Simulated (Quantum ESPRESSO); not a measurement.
# Band gap under strain: 1T-TiO₂ monolayer

Runs of 1T-TiO₂ monolayer, by PBE in Quantum ESPRESSO; each point is a run of its own.

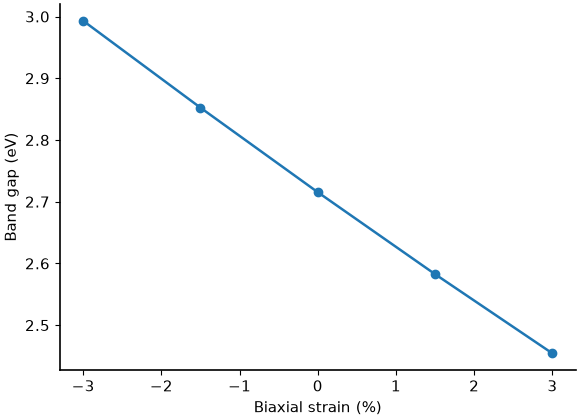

The gap is 2.72 eV in the starting cell, from which the strain counts, 2.99 eV at −3 % and 2.45 eV at +3 %. The gaps are taken between the mesh's k-points, so a finer mesh can make them a little smaller.

Values given without a source come from calculations.

Cost of the run (Quantum ESPRESSO, whole script of 5 runs, PBE, TiO2, k-mesh 18×18×1, cutoff 40 Ry): 3.8 min of wall time on 2 MPI ranks of Arm Neoverse V2, shared host.

[This study's Quantum ESPRESSO runs used version 7.5.]
